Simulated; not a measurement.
# Run report: PmSe, single-point calculation (part 1 of 4)

The run: single-point calculation of PmSe (F-43m, 4 atoms in the cell). Method and program: DFT PBEsol+U, scalar-relativistic, plane waves, PAW, Ueff = 4 eV on Pm atom 1 f; Ueff = 4 eV on Pm atom 3 f.

The structure was built on a prototype by a generator; it need not be a known phase. The run did not end well. It belongs to a series of runs on one base structure; here: ferrimagnetic site moments held at first, then free. Figures and captions count atoms from 1; the log counts them from 0 in places.

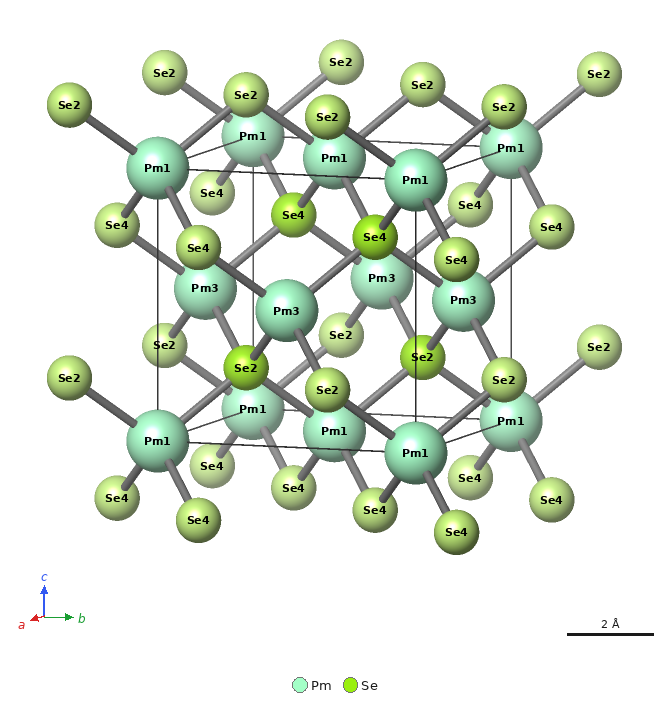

*The structure as given in the input (ball-and-stick view of the cell 2 times as large as that of the calculation, set on its symmetry axes, seen slightly off an axis; neighbours outside the cell are drawn fainter; atoms are numbered from 1 in the order of the input). An atom can appear more than once, as a periodic image.*

Near neighbours in the periodic cell (some may lie outside the picture): Pm has 4 Se at 2.79 Å; Se has 4 Pm at 2.79 Å.

**Input file**
```yaml
crystal:
  lattice:
    - [0.0, 3.22319041, 3.22319041]
    - [6.44638082, 3.22319041, 3.22319041]
    - [6.44638082, 6.44638082, 0.0]
  atoms:
    - { symbol: Pm, position: [0.0, 0.0, 0.0], spin: 4.7 }
    - { symbol: Se, position: [0.25, 0.25, 0.0] }
    - { symbol: Pm, position: [0.0, 0.0, 0.5], spin: -1.88 }
    - { symbol: Se, position: [0.25, 0.25, 0.5] }
basis:
  ecutwfc: 600
  ecutrho_ratio: 5
kpoints:
  mp_grid: { grid: [5, 5, 5] }
hamiltonian:
  xc: pbesol
  hubbard:
    sites: [{ site: 0, l: f, u_eff: 4.0 }, { site: 2, l: f, u_eff: 4.0 }]
scf:
  occupations: { method: gaussian, width: 0.05 }
  lower_state_search: "off"
  max_iter: 150
output:
  forces: true
  stress: true
  eigenvalues: true
  populations: true
  hubbard: { sites: [{ site: 0, l: f }, { site: 2, l: f }] }
magnetization:
  spin_polarized: true
  spin_locking: { lock_spins: true, n_iters: 12 }
```

Launched with:
```bash
dft run input.yaml --threads 4 --pin off --max-ram 6144MiB --backend cpu --events-out ev --progress --plain --runs-dir out
```

**What the program printed**
```
Warning: output.stress: scf.convergence.dr2_threshold = 1e-7 eV (the SCF's general default) is looser than the 4e-10 eV advised for a printed stress (1e-10 eV for each atom of the cell: 4). What an SCF threshold leaves in a stress goes as its square root, and in the free energy as the threshold itself, and one threshold admits the most on a small cell: of the crystals measured, under no hybrid functional and no lock of the moments, on runs that ended without the residual-converged pass, on stresses that held no estimate of that error, the worst erred by over 100 MPa in a component at 1e-7 eV an atom and by under 5 at 1e-10. Set scf.convergence.dr2_threshold to 4e-10 eV or tighter. The threshold is an SCF's pass mark: one that does not reach it within its budget of iterations ends unconverged, or closes short of it on a stop that the run arms, and scf.convergence.dr2_threshold's page says what that costs each kind of run
basis.fft_grid_basis auto: the FFT boxes are laid along the combinations [[1, 0, 0], [0, 1, -1], [-1, 1, 0]] of the cell's own vectors, 4.558, 4.558 and 6.446 Å long. The dense box has 45×45×60 points. Along the cell's own vectors, as sized, it would have 45×72×90, 2.40 times as many. basis.fft_grid_basis: typed keeps the cell's own vectors: state it where this run's energies or levels are differenced outside the engine with another run's, or held beside a run that keeps those vectors.
Pm: projections on atomic orbitals take those of the free atom [Kr 4d10] 4f5 5s2 5p6 5d0 6s2, of charge +0.00 (hamiltonian.pseudopotentials.projection_atoms); the dataset's partial waves leave at most 2.4e-5 of an orbital's norm unspanned inside its sphere
Se: projections on atomic orbitals take those of the free atom [Ar] 3d10 4s2 4p4, of charge +0.00 (hamiltonian.pseudopotentials.projection_atoms); the dataset's partial waves leave at most 2.3e-6 of an orbital's norm unspanned inside its sphere
band count auto-derived: 46, from the close of a first SCF at 42 (N_el = 62.0; filled up to band 31; 42 by the electrons, moments and atoms)
Engine: dft, aarch64-unknown-linux-gnu
Pseudopotentials: kind: paw
Pseudopotential: Pm, paw, valence charge 15, recommended cutoff 590 eV (normal), Pm.paw
Pseudopotential: Se, paw, valence charge 16, recommended cutoff 420 eV (normal), Se.paw
Functional definition: PBEsol
  exchange = pbesol_x
  correlation = pbesol_c
Crystal: 4 atoms, lattice volume = 133.942 Å³
Basis set: ecut = 600 eV, 4461 PW (Γ), FFT grids on a1, a2−a3, −a1+a2, exchange–correlation on 90×90×120 points (8 copies of the dense FFT grid, shifted against one another)
Bands: 42, of which v1, the nominal top of the filled ones, is band 31 counted from 1 (30 counted from 0)
Symmetry: 8 space group operations
Space group: P-4m2 (ITA 115), of the structure as read, at distance tolerance 5.1e-5 Å
Magnetic group: BNS 115.283 (UNI 943), of the structure as read, at distance tolerance 5.1e-5 Å
k-points: 18 of 125 (time reversal used)
Non-local potential: Pm, projectors of the file, l = 0: 3, l = 1: 3, l = 2: 3, l = 3: 4
Non-local potential: Se, projectors of the file, l = 0: 2, l = 1: 2, l = 2: 3, l = 3: 1
PAW form: soft (Blöchl's): semilocal exchange-correlation on the pseudo side does not see the compensation charge
PAW frozen core: Pm, as the file was generated: its core relaxes under this functional
PAW frozen core: Se, regenerated for the run's functional, and the local potential with it (the file was generated under x = pbe(κ = 0.804, μ = 0.2195149727645171), c = pbe(β = 0.06672455060314922))
PAW one-centre angular grid: Pm, 590 points (default); XC on 64 Gauss nodes
PAW one-centre angular grid: Se, 590 points (default); XC on 64 Gauss nodes
Initial density: superposition of atomic densities (chi_scale 0.1, normalization cell)
Starting moments: Σ|m| = 6.58 μB on 2 of 4 sites
Initial wavefunctions: pseudopotential atomic-orbital guess
Cores: held in this SCF; they relax later in the solve
Functional: x = pbesol(κ = 0.804, μ = 0.12345679012345678), c = pbesol(β = 0.046)
```

The run behind this (4 atoms in its input) was stopped at its time limit after 3 min of wall time on 4 threads of Arm Neoverse V1, with a peak memory of 1.4 GiB. The host was shared, so the time is rough. The program was a development build.
